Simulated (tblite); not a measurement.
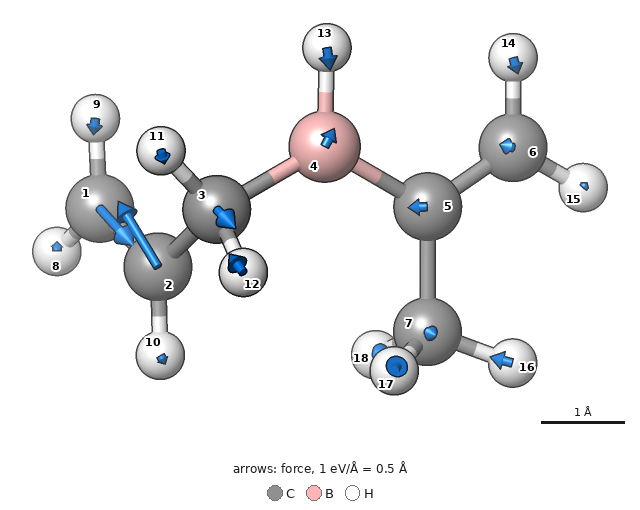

Starting geometry of C6H11B with the computed forces as blue arrows. A ball-and-stick model, seen face on.

Theory: GFN2-xTB geometry optimisation, gas phase in tblite 0.8.0. 

Q: Is this structure relaxed? If not, where do the atoms go?

A: It isn't relaxed: the largest force vector, on C2, is 2.06 eV/Å. The final displacements have little in common with the starting forces (cosine between the two patterns 0.10). The energy falls by 0.171 eV in 116 geometry steps. H9 moves most after the best rigid fit: 1.14 Å. Largest moves by element: H 1.14 Å, C 0.56 Å, B 0.33 Å. Near-neighbour distances that change, for instance: C1–C2 1.352 → 1.321 Å, B4–H13 1.200 → 1.172 Å, C3–H12 1.119 → 1.091 Å, B4–C5 1.574 → 1.554 Å. Bond angles that change, for instance: B4–C3–H12 107.8° → 113.1°, C2–C3–B4 111.4° → 106.2°, C3–C2–H10 119.5° → 115.5°. Among other motions, groups turn about C2–C3 by about 35°, C3–B4 by about 30°.

Cost: the GFN2-xTB geometry optimisation behind this (18 atoms in its input) needed 1.1 s on one thread of Arm Neoverse N1, with a peak memory of 0.18 GiB. The host was shared, so the time is rough.
